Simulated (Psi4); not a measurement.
# Single-point calculation of CuHS (charge +1)

CuHS, charge +1, multiplicity 2, computed with wB97M-V/cc-pVTZ, UKS (Psi4 1.11).

The geometry is that of the parent species in another charge or spin state. The geometry comes from this level: PBE0-D4/def2-TZVP.

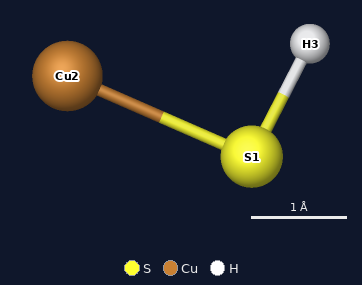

**Figure 1.** The structure (ball-and-stick view, seen on its broad side; atoms are numbered from 1 in the order of the input). Sticks mark near contacts. Bond lengths as drawn: Cu–S 2.12 Å and H–S 1.35 Å.

Input file (input.inp):
```
memory 1.6 GB

molecule m {
  1 2
  S     -0.96735080     1.07808875    -0.43520393
  Cu     2.47459636     0.14456405     1.37874418
  H     -1.52765460    -1.34510706    -0.96867361
  units au
  symmetry c1
}

set {
  basis cc-pVTZ
  reference uks
  puream true
  e_convergence 1e-09
  d_convergence 1e-08
  scf_type pk
  dft_radial_points 99
  dft_spherical_points 590
  maxiter 200
}

e, wfn = energy("wb97m-v", return_wfn=True)
```

Machine: 1 thread of Intel Xeon (Granite Rapids), 16 GiB of memory available, shared host.

Launched with:
```bash
psi4 input.inp input.out -n 1
```

The program's output:
```
Psi4 1.11 release

   => Loading Basis Set <=

    Name: CC-PVTZ
    Role: ORBITAL
    Keyword: BASIS

         ---------------------------------------------------------
                                   SCF
                              UKS Reference
                        1 Threads,   1525 MiB Core
         ---------------------------------------------------------

  ==> Geometry <==

    Molecular point group: c1
    Full point group: Cs

    Geometry (in Bohr), charge = 1, multiplicity = 2:

       Center              X                  Y                   Z               Mass
    ------------   -----------------  -----------------  -----------------  -----------------
         S           -2.544468070964     0.640069593923    -0.000000000000    31.972071174400
         CU           1.345479785451    -0.296510374838     0.000000000000    62.929597720000
         H           -3.292820942969    -1.791056926919     0.000000000000     1.007825032230

  Running in c1 symmetry.

  Rotational constants: A =      9.58765  B =      0.17327  C =      0.17019 [cm^-1]
  Rotational constants: A = 287430.57297  B =   5194.50590  C =   5102.29613 [MHz]
  Nuclear repulsion =  128.208874503605273

  Charge       = 1
  Multiplicity = 2
  Electrons    = 45
  Nalpha       = 23
  Nbeta        = 22

  ==> Algorithm <==

  SCF Algorithm Type is PK.
  DIIS enabled.
  MOM disabled.
  Fractional occupation disabled.
  Guess Type is SAD.
  Energy threshold   = 1.00e-09
  Density threshold  = 1.00e-08
  Integral threshold = 1.00e-12

  ==> Primary Basis <==

  Basis Set: CC-PVTZ
    Blend: CC-PVTZ
    Number of shells: 38
    Number of basis functions: 116
    Number of Cartesian functions: 138
    Spherical Harmonics?: true
    Max angular momentum: 4

  ==> DFT Potential <==

   => LibXC <=

    Version 7.1.2

   => Composite Functional: WB97M-V <=

    wB97M-V Hyb-GGA Exchange-Correlation Functional

    Deriv               =              1
    GGA                 =           TRUE
    Meta                =           TRUE

    Exchange Hybrid     =           TRUE
    MP2 Hybrid          =          FALSE

   => Exchange-Correlation Functionals <=

    1.0000   wB97M-V exchange-correlation functional

   => Exact (HF) Exchange <=

    0.8500            HF,LR [omega = 0.3000]
    0.1500               HF

   => LibXC Density Thresholds  <==

    XC_HYB_MGGA_XC_WB97M_V:  1.00E-13

   => VV10 Non-Local Parameters <=

    VV10 B              =     6.0000E+00
    VV10 C              =     1.0000E-02

   => Molecular Quadrature <=

    Radial Scheme          =       TREUTLER
    Pruning Scheme         =           NONE
    Nuclear Scheme         =       TREUTLER

    Blocking Scheme        =         OCTREE
    BS radius alpha        =              1
    Pruning alpha          =              1
    Radial Points          =             99
    Spherical Points       =            590
    Total Points           =         167808
    Total Blocks           =           1339
    Max Points             =            256
    Max Functions          =            116
    Weights Tolerance      =       1.00E-15

  ==> Integral Setup <==

  Using in-core PK algorithm.
   Calculation information:
      Number of atoms:                   3
      Number of AO shells:              38
      Number of primitives:            284
      Number of atomic orbitals:       138
      Number of basis functions:       116

      Integral cutoff                 1.00e-12
      Number of threads:                 1

  Performing in-core PK
  Using 69084873 doubles for integral storage.
  We computed 274544 shell quartets total.
  Whereas there are 274911 unique shell quartets.

  Computing range-separated integrals for PK
  We computed 274544 wK shell quartets total.
  Whereas there are 274911 wK unique shell quartets.

  ==> DiskJK: Disk-Based J/K Matrices <==

    J tasked:                  Yes
    K tasked:                  Yes
    wK tasked:                 Yes
    Omega:               3.000E-01
    Memory [MiB]:             1029
    Schwarz Cutoff:          1E-12

  Cached 9.1% of DFT collocation blocks in 0.096 [GiB].

  Minimum eigenvalue in the overlap matrix is 5.7114271666E-04.
  Reciprocal condition number of the overlap matrix is 1.0811387695E-04.
    Using symmetric orthogonalization.

  ==> Pre-Iterations <==

  SCF Guess: Superposition of Atomic Densities via on-the-fly atomic UHF (no occupation information).

   -------------------------
    Irrep   Nso     Nmo
   -------------------------
     A        116     116
   -------------------------
    Total     116     116
   -------------------------

  ==> Iterations <==

                        Total Energy        Delta E     RMS |[F,P]|

   @UKS iter SAD: -2036.44553905933662   -2.03645e+03   0.00000e+00
   @UKS iter   1: -2035.51323924444250    9.32300e-01   4.01043e-02 DIIS/ADIIS
   @UKS iter   2: -1995.88113110856261    3.96321e+01   7.77226e-02 DIIS/ADIIS
   @UKS iter   3: -2038.66175548516367   -4.27806e+01   1.26154e-02 DIIS/ADIIS
   @UKS iter   4: -2038.58339744032901    7.83580e-02   1.05062e-02 DIIS/ADIIS
   @UKS iter   5: -2038.94317242223019   -3.59775e-01   1.73018e-03 DIIS/ADIIS
   @UKS iter   6: -2038.96176853079942   -1.85961e-02   2.26977e-04 DIIS/ADIIS
   @UKS iter   7: -2038.96259560624867   -8.27075e-04   3.36655e-04 DIIS/ADIIS
   @UKS iter   8: -2038.96316080405381   -5.65198e-04   2.01860e-04 DIIS/ADIIS
   @UKS iter   9: -2038.96358834971625   -4.27546e-04   3.31819e-05 DIIS
   @UKS iter  10: -2038.96363391610384   -4.55664e-05   4.39036e-05 DIIS
   @UKS iter  11: -2038.96365762120763   -2.37051e-05   6.93159e-06 DIIS
   @UKS iter  12: -2038.96365949782648   -1.87662e-06   1.92632e-06 DIIS
   @UKS iter  13: -2038.96365967743236   -1.79606e-07   7.73277e-07 DIIS
   @UKS iter  14: -2038.96365970831630   -3.08839e-08   2.79526e-07 DIIS
   @UKS iter  15: -2038.96365971171826   -3.40196e-09   1.07603e-07 DIIS
   @UKS iter  16: -2038.96365971201794   -2.99679e-10   4.58020e-08 DIIS
   @UKS iter  17: -2038.96365971205796   -4.00178e-11   2.23107e-08 DIIS
   @UKS iter  18: -2038.96365971206933   -1.13687e-11   9.48964e-09 DIIS
  Energy and wave function converged.

  ==> Post-Iterations <==

   Electrons on quadrature grid:
      Nalpha   =   22.9999998857 ; deviation = -1.143e-07
      Nbeta    =   21.9999999451 ; deviation = -5.492e-08
      Ntotal   =   44.9999998308 ; deviation = -1.692e-07

   @Spin Contamination Metric:   4.468874474E-03
   @S^2 Expected:                7.500000000E-01
   @S^2 Observed:                7.544688745E-01
   @S   Expected:                5.000000000E-01
   @S   Observed:                5.000000000E-01

    Orbital Energies [Eh]
    ---------------------

    Alpha Occupied:

       1A   -323.808321     2A    -89.492145     3A    -39.323134
       4A    -34.424256     5A    -34.423401     6A    -34.419597
       7A     -8.402855     8A     -6.319449     9A     -6.308879
      10A     -6.305062    11A     -4.730346    12A     -3.200134
      13A     -3.195736    14A     -3.187499    15A     -1.104691
      16A     -0.760629    17A     -0.699064    18A     -0.693729
      19A     -0.659848    20A     -0.659767    21A     -0.655566
      22A     -0.623109    23A     -0.614952

    Alpha Virtual:

      24A     -0.230758    25A     -0.138766    26A     -0.130287
      27A     -0.116557    28A     -0.065113    29A     -0.044579
      30A      0.029009    31A      0.029064    32A      0.067314
      33A      0.113668    34A      0.146573    35A      0.165488
      36A      0.188251    37A      0.192100    38A      0.215067
      39A      0.256248    40A      0.271048    41A      0.317815
      42A      0.321659    43A      0.414241    44A      0.475310
      45A      0.477638    46A      0.488687    47A      0.529870
      48A      0.654662    49A      0.704629    50A      0.746343
      51A      0.783094    52A      0.817182    53A      0.897706
      54A      1.074808    55A      1.328813    56A      1.381931
      57A      1.396235    58A      1.417155    59A      1.458911
      60A      1.459952    61A      1.535875    62A      1.547574
      63A      1.626528    64A      1.647689    65A      1.672660
      66A      1.725874    67A      1.775683    68A      1.894265
      69A      1.904913    70A      1.920197    71A      1.997952
      72A      2.000046    73A      2.260957    74A      2.373870
      75A      2.544768    76A      3.112881    77A      3.147823
      78A      3.399594    79A      3.415627    80A      3.449957
      81A      3.451026    82A      3.451256    83A      3.474772
      84A      3.524135    85A      3.530953    86A      3.554506
      87A      3.650213    88A      3.789879    89A      3.806350
      90A      3.877268    91A      4.091313    92A      4.109227
      93A      4.139767    94A      4.466342    95A      5.216439
      96A      7.726212    97A      7.736414    98A      7.778314
      99A      7.825766   100A      8.113128   101A     13.522834
     102A     13.523643   103A     13.526857   104A     13.526999
     105A     13.544717   106A     13.559305   107A     13.641489
     108A     13.749406   109A     13.750943   110A     13.753325
     111A     13.754729   112A     13.756378   113A     13.758429
     114A     13.761215   115A     13.762016   116A     13.762026

    Beta Occupied:

       1A   -323.808245     2A    -89.486785     3A    -39.319051
       4A    -34.419968     5A    -34.419086     6A    -34.418533
       7A     -8.397646     8A     -6.305208     9A     -6.301290
      10A     -6.301012    11A     -4.723518    12A     -3.190306
      13A     -3.185809    14A     -3.184999    15A     -1.069209
      16A     -0.750066    17A     -0.689179    18A     -0.656128
      19A     -0.656011    20A     -0.650520    21A     -0.650341
      22A     -0.606161

    Beta Virtual:

      23A     -0.321817    24A     -0.229175    25A     -0.137973
      26A     -0.124779    27A     -0.112405    28A     -0.062414
      29A     -0.042188    30A      0.030425    31A      0.032730
      32A      0.069870    33A      0.126123    34A      0.168613
      35A      0.176366    36A      0.194105    37A      0.202288
      38A      0.236507    39A      0.264370    40A      0.288163
      41A      0.324214    42A      0.327276    43A      0.418825
      44A      0.480357    45A      0.486017    46A      0.501032
      47A      0.540351    48A      0.659435    49A      0.716455
      50A      0.749199    51A      0.784010    52A      0.819035
      53A      0.903062    54A      1.092418    55A      1.371292
      56A      1.418167    57A      1.426638    58A      1.461112
      59A      1.485387    60A      1.493110    61A      1.552736
      62A      1.588247    63A      1.655976    64A      1.678696
      65A      1.729214    66A      1.735535    67A      1.844006
      68A      1.895435    69A      1.908604    70A      1.931015
      71A      2.003365    72A      2.012386    73A      2.279724
      74A      2.385801    75A      2.557429    76A      3.120117
      77A      3.154821    78A      3.427445    79A      3.428657
      80A      3.452175    81A      3.452679    82A      3.454685
      83A      3.485469    84A      3.527310    85A      3.538305
      86A      3.559835    87A      3.675863    88A      3.793222
      89A      3.822064    90A      3.881415    91A      4.110804
      92A      4.114413    93A      4.141320    94A      4.471662
      95A      5.246686    96A      7.729815    97A      7.740040
      98A      7.792911    99A      7.829174   100A      8.116262
     101A     13.531147   102A     13.531205   103A     13.534141
     104A     13.535277   105A     13.558445   106A     13.563098
     107A     13.647996   108A     13.758643   109A     13.759784
     110A     13.760191   111A     13.760328   112A     13.763528
     113A     13.763605   114A     13.764157   115A     13.765294
     116A     13.765361

    Final Occupation by Irrep:
              A
    DOCC [    22 ]
    SOCC [     1 ]
    NA   [    23 ]
    NB   [    22 ]

  @UKS Final Energy: -2038.96365971206933

   => Energetics <=

    Nuclear Repulsion Energy =            128.2088745036052728
    One-Electron Energy =               -3081.7117536017949533
    Two-Electron Energy =                 987.6064376233781559
    DFT Exchange-Correlation Energy =     -73.2575730925449733
    Empirical Dispersion Energy =           0.0000000000000000
    VV10 Nonlocal Energy =                  0.1903548552872942
    Total Energy =                      -2038.9636597120693295

  UHF NO Occupations:
  HONO-2 :   21  A 1.9993158
  HONO-1 :   22  A 1.9990143
  HONO-0 :   23  A 1.0000000
  LUNO+0 :   24  A 0.0009857
  LUNO+1 :   25  A 0.0006842
  LUNO+2 :   26  A 0.0003929
  LUNO+3 :   27  A 0.0001524

Computation Completed

Properties will be evaluated at   0.000000,   0.000000,   0.000000 [a0]

Properties computed using the SCF density matrix

 Multipole Moments:

 ------------------------------------------------------------------------------------
     Multipole            Electronic (a.u.)      Nuclear  (a.u.)        Total (a.u.)
 ------------------------------------------------------------------------------------

 L = 1.  Multiply by 2.5417464519 to convert [e a0] to [Debye]
 Dipole X            :          5.2550674           -4.9853963            0.2696711
 Dipole Y            :         -0.3114194           -0.1487443           -0.4601637
 Dipole Z            :         -0.0000000           -0.0000000           -0.0000000
 Magnitude           :                                                    0.5333603

 ------------------------------------------------------------------------------------

	total time  =        230 seconds =       3.83 minutes

    Psi4 run time: 0:03:49.51
```

Results in brief:

- outcome: converged
- total energy: −2038.963660 hartree
- basis functions: 116
- ⟨S²⟩: 0.754
- wall time: 3.8 min
- peak memory: 1.9 GiB
